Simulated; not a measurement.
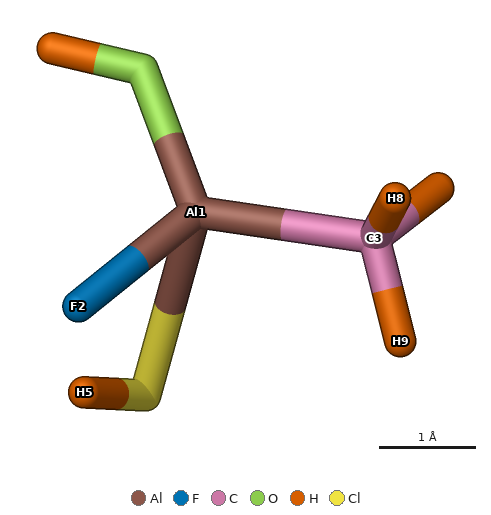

The structure as given in the input (stick view, seen at a tilt; atoms are numbered from 1 in the order of the input). Sticks mark near contacts.

# Nudged elastic band of CH$_{5}$AlClFO

The run: nudged elastic band of CH$_{5}$AlClFO. Method and program: RKS PBE-D4/def2-SVP.

One setting was made poor on purpose. It belongs to a series of runs on one base structure; here: band between the two ends. Figures and captions count atoms from 1; the log counts them from 0 in places.

**Input**
```yaml
crystal:
  periodic: [false, false, false]
  atoms:
    - { symbol: Al, position_ang: [-0.256623, -0.129502, -0.368137] }
    - { symbol: F, position_ang: [0.524247, 0.570753, -1.770045] }
    - { symbol: C, position_ang: [0.844174, -0.835871, 1.061966] }
    - { symbol: O, position_ang: [-1.87079, -0.656353, -0.606455] }
    - { symbol: H, position_ang: [0.267328, 1.972363, -1.063445] }
    - { symbol: Cl, position_ang: [-0.306414, 2.471844, 0.061453] }
    - { symbol: H, position_ang: [0.232917, -1.029821, 1.96693] }
    - { symbol: H, position_ang: [1.31031, -1.797348, 0.761396] }
    - { symbol: H, position_ang: [1.659499, -0.137728, 1.338928] }
    - { symbol: H, position_ang: [-2.404748, -0.428337, -1.382592] }
basis:
  gaussian: { orbitals: def2-SVP }
hamiltonian:
  xc: pbe
  dispersion: d4
neb:
  order_check: false
  images: 3
  f_tol: 0.03
  max_iterations: 60
  climbing: false
  final_atoms:
    - { symbol: Al, position_ang: [-0.38468645, 0.08211734, -0.13215533] }
    - { symbol: F, position_ang: [0.72440824, 0.81313177, -1.65868946] }
    - { symbol: C, position_ang: [0.83905958, -0.81309871, 1.07578614] }
    - { symbol: O, position_ang: [-1.71380308, -0.74937685, -0.82759262] }
    - { symbol: H, position_ang: [0.43430546, 1.71101629, -1.32054297] }
    - { symbol: Cl, position_ang: [-0.68240676, 2.28885116, 0.13284347] }
    - { symbol: H, position_ang: [0.38893532, -0.89196368, 2.08742152] }
    - { symbol: H, position_ang: [1.05465171, -1.84452749, 0.72848236] }
    - { symbol: H, position_ang: [1.80275213, -0.27518352, 1.18103445] }
    - { symbol: H, position_ang: [-2.46331615, -0.32096631, -1.26658855] }
  initial_path:
    images:
      - { positions_ang: [[-0.256623, -0.129502, -0.368137], [0.524247, 0.570753, -1.770045], [0.844174, -0.835871, 1.061966], [-1.87079, -0.656353, -0.606455], [0.267328, 1.972363, -1.063445], [-0.306414, 2.471844, 0.061453], [0.232917, -1.029821, 1.96693], [1.31031, -1.797348, 0.761396], [1.659499, -0.137728, 1.338928], [-2.404748, -0.428337, -1.382592]] }
      - { positions_ang: [[-0.30772213, -0.07955357, -0.28838299], [0.63463909, 0.70853455, -1.77664896], [0.84653943, -0.85391103, 1.08227859], [-1.81974166, -0.57497341, -0.74694445], [0.30113744, 1.88869758, -1.12837958], [-0.39880122, 2.50790159, 0.11158541], [0.31608663, -0.96830119, 2.0313242], [1.21022592, -1.84548654, 0.79530586], [1.71745329, -0.2193554, 1.26005152], [-2.49991678, -0.56355256, -1.34019059]] }
      - { positions_ang: [[-0.35882125, -0.02960515, -0.20862899], [0.74503117, 0.84631609, -1.78325292], [0.84890486, -0.87195107, 1.10259117], [-1.76869332, -0.49359382, -0.88743389], [0.33494689, 1.80503216, -1.19331416], [-0.49118845, 2.54395917, 0.16171781], [0.39925625, -0.90678139, 2.09571841], [1.11014184, -1.89362509, 0.82921571], [1.77540758, -0.3009828, 1.18117504], [-2.59508557, -0.69876812, -1.29778919]] }
      - { positions_ang: [[-0.37175385, 0.0262561, -0.17039216], [0.73471971, 0.82972393, -1.72097119], [0.84398222, -0.84252489, 1.08918865], [-1.7412482, -0.62148533, -0.85751326], [0.38462617, 1.75802422, -1.25692856], [-0.5867976, 2.41640517, 0.14728064], [0.39409578, -0.89937253, 2.09156997], [1.08239678, -1.86907629, 0.77884904], [1.78907986, -0.28808316, 1.18110474], [-2.52920086, -0.50986722, -1.28218887]] }
      - { positions_ang: [[-0.38468645, 0.08211734, -0.13215533], [0.72440824, 0.81313177, -1.65868946], [0.83905958, -0.81309871, 1.07578614], [-1.71380308, -0.74937685, -0.82759262], [0.43430546, 1.71101629, -1.32054297], [-0.68240676, 2.28885116, 0.13284347], [0.38893532, -0.89196368, 2.08742152], [1.05465171, -1.84452749, 0.72848236], [1.80275213, -0.27518352, 1.18103445], [-2.46331615, -0.32096631, -1.26658855]] }
```

Hardware: 2 threads of Intel Xeon (Sapphire Rapids), 16 GiB of memory available, shared host.

Run as:
```bash
dft run input.yaml --threads 2 --pin off --max-ram 3072MiB --backend cpu --events-out ev --progress --plain --runs-dir out
```

**What the program printed**
```
Engine: dft, x86_64-unknown-linux-gnu
Functional definition: PBE
  parameter kappa = 0.804
  parameter beta = 0.06672455060314922
  exchange = pbe_x(kappa = kappa, mu = beta*pi^2/3)
  correlation = pbe_c(beta = beta)
1127 factors; their error is unknown
mean field evaluation 1: about -24965.8582 eV, gradient 8.5e1 eV
mean field evaluation 2: about -24907.3830 eV, gradient 1.8e2 eV
mean field evaluation 4: about -24980.0290 eV, gradient 1.4e1 eV
mean field evaluation 8: about -24980.4420 eV, gradient 9.2e-2 eV
mean field evaluation 16: about -24980.3859 eV, gradient 3.0e-5 eV
mean field -24980.38590033 eV, -918.0122495233 hartree, gradient 3.0e-5 eV, S^2 0.000000; 0 other end points of the search recorded, 0 dependent functions left out
the calculation of the forces begins
reference -24980.38593962 eV, -918.0122509672 hartree; 29, 29 occupied and 74, 74 virtual orbitals, 1127 factors
1127 factors; their error is unknown
mean field evaluation 32: about -24980.4570 eV, gradient 1.6e-3 eV
mean field -24980.45695657 eV, -918.0148607922 hartree, gradient 7.1e-5 eV, S^2 0.000000; 0 other end points of the search recorded, 0 dependent functions left out
[... from here on the field's lines of each further geometry are left out, up to the last ...]
NEB iter   1: max|band force component| = 3.633e0 eV/Å  barrier→ = 0.6561 eV  barrier← = 0.7296 eV  Δτ_max = 0.2000 Å  (137 SCF iters)
NEB iter   2: max|band force component| = 1.264e0 eV/Å  barrier→ = 0.1993 eV  barrier← = 0.2729 eV  Δτ_max = 0.2000 Å  (86 SCF iters)
NEB iter   3: max|band force component| = 8.106e-1 eV/Å  barrier→ = 0.1344 eV  barrier← = 0.2080 eV  Δτ_max = 0.0729 Å  (83 SCF iters)
NEB iter   4: max|band force component| = 2.197e-1 eV/Å  barrier→ = 0.0848 eV  barrier← = 0.1584 eV  Δτ_max = 0.1018 Å  (88 SCF iters)
NEB iter   5: max|band force component| = 3.139e-1 eV/Å  barrier→ = 0.0778 eV  barrier← = 0.1513 eV  Δτ_max = 0.0520 Å  (88 SCF iters)
NEB iter   6: max|band force component| = 2.735e-1 eV/Å  barrier→ = 0.0645 eV  barrier← = 0.1380 eV  Δτ_max = 0.0517 Å  (87 SCF iters)
NEB iter   7: max|band force component| = 2.785e-1 eV/Å  barrier→ = 0.0569 eV  barrier← = 0.1305 eV  Δτ_max = 0.0516 Å  (87 SCF iters)
NEB iter   8: max|band force component| = 2.951e-1 eV/Å  barrier→ = 0.0353 eV  barrier← = 0.1089 eV  Δτ_max = 0.1025 Å  (88 SCF iters)
NEB iter   9: max|band force component| = 4.303e-1 eV/Å  barrier→ = 0.0328 eV  barrier← = 0.1064 eV  Δτ_max = 0.0935 Å  (87 SCF iters)
NEB iter  10: max|band force component| = 2.789e-1 eV/Å  barrier→ = 0.0182 eV  barrier← = 0.0917 eV  Δτ_max = 0.1037 Å  (88 SCF iters)
NEB iter  11: max|band force component| = 4.220e-1 eV/Å  barrier→ = 0.0181 eV  barrier← = 0.0917 eV  Δτ_max = 0.0512 Å  (85 SCF iters)
NEB iter  12: max|band force component| = 4.172e-1 eV/Å  barrier→ = 0.0182 eV  barrier← = 0.0918 eV  Δτ_max = 0.0436 Å  (89 SCF iters)
NEB iter  13: max|band force component| = 7.990e-2 eV/Å  barrier→ = 0.0182 eV  barrier← = 0.0918 eV  Δτ_max = 0.0186 Å  (90 SCF iters)
NEB iter  14: max|band force component| = 3.401e-2 eV/Å  barrier→ = 0.0181 eV  barrier← = 0.0916 eV  Δτ_max = 0.0115 Å  (92 SCF iters)
the calculation of the forces begins
reference -24980.45658769 eV, -918.0148472361 hartree; 29, 29 occupied and 74, 74 virtual orbitals, 1127 factors
1127 factors; their error is unknown
mean field -24980.36581329 eV, -918.0115113384 hartree, gradient 7.3e-6 eV, S^2 0.000000; 1 other end points of the search recorded, 0 dependent functions left out
the calculation of the forces begins
reference -24980.36585207 eV, -918.0115127635 hartree; 29, 29 occupied and 74, 74 virtual orbitals, 1127 factors
NEB iter  15: max|band force component| = 2.296e-2 eV/Å  barrier→ = 0.0179 eV  barrier← = 0.0915 eV  Δτ_max = 0.0000 Å  (178 SCF iters)
```

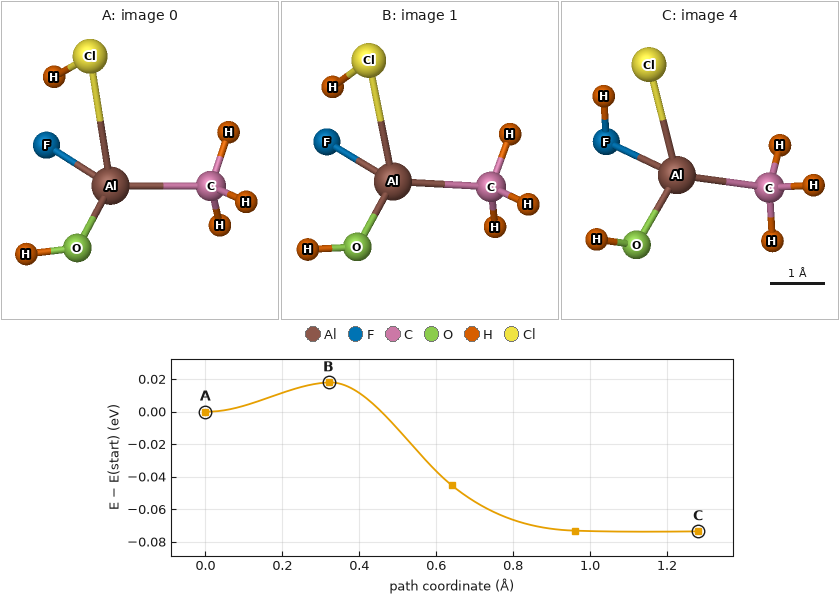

Images of the last band (counted from 0; ball-and-stick, seen at a tilt) above the energy along the path; the line is a cubic interpolation that uses the forces. The highest image is number 1, 0.018 eV above the start and 0.092 eV above the end; the end lies 0.074 eV below the start. The path is 1.28 Å long. The band converged in 15 iterations.

```
Total energy: -24980.55741102 eV, -918.0185524250 hartree
Atom 0 at    -0.290286    -0.029447    -0.277368 Å, force     0.003520     0.001213    -0.006292 eV/Å
Atom 1 at     0.565946     0.661765    -1.729219 Å, force     0.004178    -0.008489    -0.000080 eV/Å
Atom 2 at     0.844912    -0.823961     1.076164 Å, force    -0.001657     0.001536     0.000445 eV/Å
Atom 3 at    -1.838209    -0.660613    -0.643719 Å, force    -0.005739    -0.009837     0.006016 eV/Å
Atom 4 at     0.287207     1.793478    -1.155463 Å, force    -0.000424     0.009477     0.003901 eV/Å
Atom 5 at    -0.368356     2.404124     0.016352 Å, force    -0.002847     0.003960     0.000510 eV/Å
Atom 6 at     0.253926    -1.084928     1.977856 Å, force    -0.000178     0.002570     0.000408 eV/Å
Atom 7 at     1.307722    -1.760247     0.700283 Å, force     0.001094    -0.002399    -0.000295 eV/Å
Atom 8 at     1.661586    -0.141959     1.387261 Å, force     0.000573    -0.002535    -0.002344 eV/Å
Atom 9 at    -2.424548    -0.358214    -1.352148 Å, force     0.001480     0.004504    -0.002270 eV/Å
Dipole moment:     0.008873     0.108998    -0.124906 e Å
this run last wrote the band of iteration 15 to [file]
```

**The last band as extended XYZ (Å, eV, eV/Å)**
```
10
Properties=species:S:1:pos:R:3:forces:R:3 image=0 energy=-24980.57532
Al   -0.2566   -0.1295   -0.3681   -0.0211   0.0005   0.0031
F     0.5242    0.5708   -1.7700    0.0050  -0.0090  -0.0058
C     0.8442   -0.8359    1.0620   -0.0044   0.0144   0.0067
O    -1.8708   -0.6564   -0.6065    0.0147   0.0034  -0.0141
H     0.2673    1.9724   -1.0634    0.0012  -0.0020  -0.0081
Cl   -0.3064    2.4718    0.0615   -0.0024   0.0009   0.0146
H     0.2329   -1.0298    1.9669    0.0038  -0.0011  -0.0020
H     1.3103   -1.7973    0.7614   -0.0013  -0.0054  -0.0037
H     1.6595   -0.1377    1.3389   -0.0004  -0.0011  -0.0027
H    -2.4047   -0.4283   -1.3826    0.0049  -0.0006   0.0119
10
Properties=species:S:1:pos:R:3:forces:R:3 image=1 energy=-24980.55737
Al   -0.2903   -0.0294   -0.2774    0.0035   0.0012  -0.0063
F     0.5659    0.6618   -1.7292    0.0042  -0.0085  -0.0001
C     0.8449   -0.8240    1.0762   -0.0017   0.0015   0.0004
O    -1.8382   -0.6606   -0.6437   -0.0057  -0.0098   0.0060
H     0.2872    1.7935   -1.1555   -0.0004   0.0095   0.0039
Cl   -0.3684    2.4041    0.0164   -0.0028   0.0040   0.0005
H     0.2539   -1.0849    1.9779   -0.0002   0.0026   0.0004
H     1.3077   -1.7602    0.7003    0.0011  -0.0024  -0.0003
H     1.6616   -0.1420    1.3873    0.0006  -0.0025  -0.0023
H    -2.4245   -0.3582   -1.3521    0.0015   0.0045  -0.0023
10
Properties=species:S:1:pos:R:3:forces:R:3 image=2 energy=-24980.62055
Al   -0.3516    0.0622   -0.1683   -0.0221   0.0742   0.0878
F     0.6078    0.7416   -1.7327    0.0177   0.0646  -0.0049
C     0.8451   -0.8156    1.0788   -0.0165   0.0131   0.0064
O    -1.8004   -0.6852   -0.6883    0.0141  -0.0293  -0.0323
H     0.3708    1.6782   -1.3095    0.0786  -0.0904  -0.1057
Cl   -0.4591    2.3426    0.0862   -0.0705  -0.0475   0.0434
H     0.2766   -1.0918    1.9917    0.0189  -0.0053   0.0065
H     1.2823   -1.7482    0.6676   -0.0162   0.0009  -0.0252
H     1.6759   -0.1510    1.3899    0.0095  -0.0057   0.0032
H    -2.4474   -0.3327   -1.3155   -0.0135   0.0254   0.0209
10
Properties=species:S:1:pos:R:3:forces:R:3 image=3 energy=-24980.64847
Al   -0.3856    0.0905   -0.1244    0.0047   0.0064  -0.0012
F     0.7076    0.7650   -1.6883   -0.0009  -0.0123   0.0046
C     0.8395   -0.8084    1.0797   -0.0059   0.0013   0.0029
O    -1.7455   -0.7246   -0.7755   -0.0011  -0.0139  -0.0051
H     0.4438    1.6754   -1.3618    0.0049   0.0135   0.0036
Cl   -0.6226    2.3094    0.1035   -0.0065  -0.0032  -0.0051
H     0.3310   -1.0393    2.0390    0.0028   0.0011  -0.0006
H     1.1848   -1.7714    0.6502   -0.0008  -0.0022  -0.0023
H     1.7322   -0.1942    1.3135    0.0036   0.0000  -0.0024
H    -2.4853   -0.3024   -1.2359   -0.0007   0.0095   0.0056
10
Properties=species:S:1:pos:R:3:forces:R:3 image=4 energy=-24980.64889
Al   -0.3847    0.0821   -0.1322   -0.0004  -0.0023  -0.0052
F     0.7244    0.8131   -1.6587    0.0008  -0.0028  -0.0004
C     0.8391   -0.8131    1.0758   -0.0042  -0.0002   0.0051
O    -1.7138   -0.7494   -0.8276    0.0002   0.0009   0.0005
H     0.4343    1.7110   -1.3205    0.0004   0.0027  -0.0007
Cl   -0.6824    2.2889    0.1328   -0.0004   0.0004   0.0010
H     0.3889   -0.8920    2.0874    0.0023  -0.0014  -0.0010
H     1.0547   -1.8445    0.7285    0.0007  -0.0003  -0.0021
H     1.8028   -0.2752    1.1810    0.0000   0.0025   0.0008
H    -2.4633   -0.3210   -1.2666    0.0006   0.0006   0.0021
```

**Summary**

| quantity | value |
| --- | --- |
| outcome | converged |
| highest image above the start | 0.018 eV |
| highest image above the end | 0.091 eV |
| wall time | 52 s (CPU time 99 s) |
| peak memory | 0.16 GiB |

**Remarks**

A deliberately poor setting: few images. Whether the highest image is a saddle point, and of what order, was not checked.
